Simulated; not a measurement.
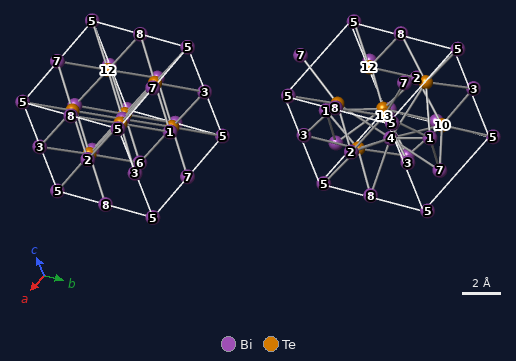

Two geometries of a crystal of Bi8Te7 (a generated structure, set up in P1) (coarse preliminary run), drawn at one scale. One is the start of a relaxation, the other its converged end. Style: ball-and-stick. Shown: the cell of the calculation, reduced to other axes (origin shifted), from a free direction. Lengths and directions refer to the drawn axes.

The calculation used an electronic-structure code, DFT PBE, scalar-relativistic, plane waves, PAW. Set-up: plane-wave cutoff 420 eV; k-point mesh 2 × 2 × 2; occupations gaussian; smearing width 0.1 eV; mesh shifted by (0.5, 0.5, 0.5); no spin polarisation; cell and atoms relaxed; force threshold 0.04 eV/Å; at most 50 steps.

### Which one is relaxed?

The right one is the relaxed one. Case: 1 of 8 Te atoms taken out at random. The atom that moves furthest relative to the cell is a Bi atom (1.43 Å along [3 2 −2]). By element the largest moves are Bi 1.43 Å, Te 0.32 Å. The drawn cell changes as follows: a 9.196 → 8.662 Å (−5.8 %), b 9.196 → 9.385 Å (+2.1 %), c 9.196 → 8.987 Å (−2.3 %), α 60.0° → 62.6°, β 60.0° → 59.2°, γ 60.0° → 62.0°; the volume changes by −3.6 %. Near-neighbour distances that change, for instance: Bi–Bi 4.582 → 3.131 Å, Bi–Bi 4.590 → 3.160 Å, Bi–Te 3.250 → 4.670 Å, Bi–Bi 4.593 → 3.279 Å. Bonds break, among them: Bi–Te (3.25 → 4.67 Å). Among the angles between lasting bonds that change: Bi–Te–Bi 90.6° → 138.7°, Bi–Te–Bi 90.9° → 134.1°, Te–Bi–Te 179.5° → 140.5°. The space group stays P1 (No. 1). The energy falls by 144 meV per atom in 17 accepted moves (19 points after the start). Largest force component: 0.22 eV/Å at the start, 0.01 eV/Å at the end. The pressure goes from −0.98 to 0.00 GPa. The line search rejected the trial step at point 13 of the run. At 1 point the geometry stayed and the basis and grid were re-selected for the new cell (energy shift of 0.2 meV per atom at most each time).

Timing: the PBE cell relaxation behind this (15 atoms in its input) took 5.6 min of wall time on 4 threads of Arm Neoverse V1, with a peak memory of 1.7 GiB. Command: `dft run input.yaml --threads 4 --pin off --max-ram 9216MiB --backend cpu --events-out ev --progress --plain --runs-dir out`. The host was shared, and the program was a development build.
